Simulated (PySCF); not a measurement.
## C2H6OSi2: one change and its effect

System: C2H6OSi2.
Method of run 1: GIAO PBE0/6-31G NMR shielding, non-relativistic, gas phase (PySCF 2.14.0).

The geometry comes from this level: PBE0-D3(BJ)/def2-SVP. Text and figures count atoms from 1; the logs count them from 0 in places.

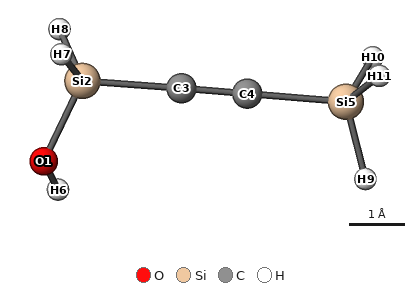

**Figure 1.** The structure (ball-and-stick view, seen at a tilt; atoms are numbered from 1 in the order of the input). Bond lengths as drawn: C–C 1.23 Å, C–Si 1.84 Å, H–O 0.96 Å, H–Si 1.48 to 1.49 Å and O–Si 1.66 Å.

## Input, run 1
```
{"job": {"kind": "nmr", "xc": "PBE0", "basis": "6-31G", "pop": true}, "charge": 0, "multiplicity": 1}
O     -2.959033     0.727589     0.524405
Si    -2.103357    -0.029340    -0.681090
C     -0.302486    -0.045515    -0.299083
C      0.892151    -0.062951    -0.028232
Si     2.683471    -0.083234     0.374035
H     -2.803172     0.426711     1.424257
H     -2.341998     0.755267    -1.917689
H     -2.523242    -1.449597    -0.864922
H      2.898365     0.589121     1.688052
H      3.158711    -1.494732     0.453193
H      3.438635     0.640890    -0.688391
```

The first line tells a small driver script what to run in PySCF; the rest is the geometry in Å.

Command:
```bash
OMP_NUM_THREADS=1 python <driver script> task.json out
```

Hardware: 1 CPU thread, shared host.

## Output (run 1)
```
coarse grid: 10232 points
cycle   1  E = -733.3666701685  dE =  4.110e-01  |g| = 7.067e-01  |ddm| = 3.085e+00
cycle   2  E = -733.2202761323  dE =  1.464e-01  |g| = 1.117e+00  |ddm| = 1.746e+00
cycle   3  E = -733.4723751802  dE = -2.521e-01  |g| = 9.619e-02  |ddm| = 1.146e+00
cycle   4  E = -733.4747074104  dE = -2.332e-03  |g| = 3.578e-02  |ddm| = 1.483e-01
cycle   5  E = -733.4750422858  dE = -3.349e-04  |g| = 1.637e-02  |ddm| = 4.735e-02
cycle   6  E = -733.4751081724  dE = -6.589e-05  |g| = 4.173e-03  |ddm| = 1.654e-02
cycle   7  E = -733.4751130696  dE = -4.897e-06  |g| = 4.504e-04  |ddm| = 4.797e-03
final grid: 89712 points
cycle   8  E = -733.4171435054  dE = -5.843e-06  |g| = 4.799e-03  |ddm| = 1.165e-02
cycle   9  E = -733.4171385354  dE =  4.970e-06  |g| = 6.852e-03  |ddm| = 1.111e-02
cycle  10  E = -733.4171494938  dE = -1.096e-05  |g| = 7.963e-04  |ddm| = 6.356e-03
cycle  11  E = -733.4171496455  dE = -1.517e-07  |g| = 2.267e-04  |ddm| = 8.587e-04
cycle  12  E = -733.4171496566  dE = -1.113e-08  |g| = 9.056e-05  |ddm| = 2.556e-04
cycle  13  E = -733.4171496588  dE = -2.173e-09  |g| = 7.778e-06  |ddm| = 9.054e-05
cycle  14  E = -733.4171496588  dE = -1.853e-11  |g| = 9.810e-07  |ddm| = 1.497e-05
converged SCF energy = -733.4171496588

GIAO shielding tensors (ppm)
atom      isotropic    diamagn.    paramagn.     s11        s22        s33       span
  0 O      329.816     393.525     -63.709    278.527    325.268    385.653    107.127
  1 Si     461.897     879.978    -418.081    418.211    442.302    525.179    106.968
  2 C       88.009     278.619    -190.610     -4.047      2.069    266.003    270.050
  3 C       95.103     275.808    -180.705     11.658     16.032    257.618    245.960
  4 Si     511.435     882.341    -370.906    501.408    502.757    530.141     28.733
  5 H       32.884      29.659       3.225     24.918     28.560     45.173     20.255
  6 H       27.432      28.591      -1.159     23.643     25.617     33.035      9.392
  7 H       27.380      28.671      -1.291     23.266     25.793     33.081      9.815
  8 H       28.556      28.584      -0.028     24.948     26.957     33.764      8.816
  9 H       28.582      28.395       0.187     24.869     27.007     33.872      9.003
 10 H       28.553      28.294       0.258     24.866     26.880     33.912      9.046
```

For run 2 the input was changed thus:
```diff
-"basis": "6-31G"
+"basis": "STO-3G"
```

What does this change do to the results?

The total energy of run 2 is 5361.6 kcal/mol higher, which measures the change of settings and not a stability. The HOMO goes from −8.02 to −4.53 eV. The LUMO goes from −0.64 to 4.49 eV. The dipole moment goes from 2.06 to 1.16 D. Of all shieldings, the largest change is that of Si2, by +103.3 ppm. The SCF takes 13 iterations against 14. The basis functions go from 65 to 39.

## Output (run 2)
```
coarse grid: 10232 points
cycle   1  E = -724.8017647834  dE =  1.183e-01  |g| = 5.543e-01  |ddm| = 4.047e+00
cycle   2  E = -724.7887280927  dE =  1.304e-02  |g| = 6.396e-01  |ddm| = 1.776e+00
cycle   3  E = -724.9156282554  dE = -1.269e-01  |g| = 5.588e-02  |ddm| = 1.002e+00
cycle   4  E = -724.9167982726  dE = -1.170e-03  |g| = 2.183e-02  |ddm| = 1.319e-01
cycle   5  E = -724.9168145869  dE = -1.631e-05  |g| = 2.251e-02  |ddm| = 4.275e-02
cycle   6  E = -724.9169492435  dE = -1.347e-04  |g| = 1.066e-03  |ddm| = 2.207e-02
cycle   7  E = -724.9169496685  dE = -4.251e-07  |g| = 9.981e-05  |ddm| = 1.903e-03
final grid: 89712 points
cycle   8  E = -724.8729659902  dE = -4.742e-06  |g| = 2.302e-03  |ddm| = 1.189e-02
cycle   9  E = -724.8729663835  dE = -3.933e-07  |g| = 2.112e-03  |ddm| = 7.353e-03
cycle  10  E = -724.8729679755  dE = -1.592e-06  |g| = 1.812e-04  |ddm| = 3.554e-03
cycle  11  E = -724.8729679859  dE = -1.038e-08  |g| = 5.751e-05  |ddm| = 2.879e-04
cycle  12  E = -724.8729679864  dE = -5.170e-10  |g| = 3.776e-05  |ddm| = 8.903e-05
cycle  13  E = -724.8729679868  dE = -3.863e-10  |g| = 1.347e-06  |ddm| = 3.726e-05
converged SCF energy = -724.8729679868

GIAO shielding tensors (ppm)
atom      isotropic    diamagn.    paramagn.     s11        s22        s33       span
  0 O      418.648     372.953      45.695    298.732    432.710    524.501    225.769
  1 Si     565.153     868.071    -302.918    519.895    535.848    639.716    119.821
  2 C      145.963     268.763    -122.800     81.665     82.193    274.029    192.364
  3 C      148.875     268.333    -119.458     86.902     88.699    271.026    184.124
  4 Si     602.858     868.977    -266.118    590.958    591.549    626.068     35.110
  5 H       36.125      30.208       5.917     28.215     32.929     47.230     19.016
  6 H       29.824      30.572      -0.748     25.864     27.371     36.236     10.371
  7 H       30.127      30.984      -0.858     26.056     27.791     36.533     10.477
  8 H       30.654      30.708      -0.053     26.936     28.463     36.565      9.629
  9 H       30.645      30.364       0.280     26.866     28.423     36.646      9.780
 10 H       30.604      30.193       0.412     26.854     28.257     36.702      9.848
```

## The two runs side by side

| quantity | run 1 | run 2 |
| --- | --- | --- |
| outcome | converged | converged |
| total energy (hartree) | −733.417150 | −724.872968 |
| HOMO (eV) | −8.02 | −4.53 |
| LUMO (eV) | −0.64 | 4.49 |
| dipole moment (D) | 2.06 | 1.16 |
| shielding of O1 (ppm) | 329.8 | 418.6 |
| shielding of Si2 (ppm) | 461.9 | 565.2 |
| shielding of C3 (ppm) | 88.0 | 146.0 |
| shielding of C4 (ppm) | 95.1 | 148.9 |
| shielding of Si5 (ppm) | 511.4 | 602.9 |
| shielding of H6 (ppm) | 32.9 | 36.1 |
| shielding of H8 (ppm) | 27.4 | 30.1 |
| SCF iterations | 14 | 13 |
| basis functions | 65 | 39 |
| wall time (shared host) | 4.2 s | 2.3 s |

Hardware used for the timed runs behind this: one thread of Arm Neoverse V2. The machines were shared with other jobs.
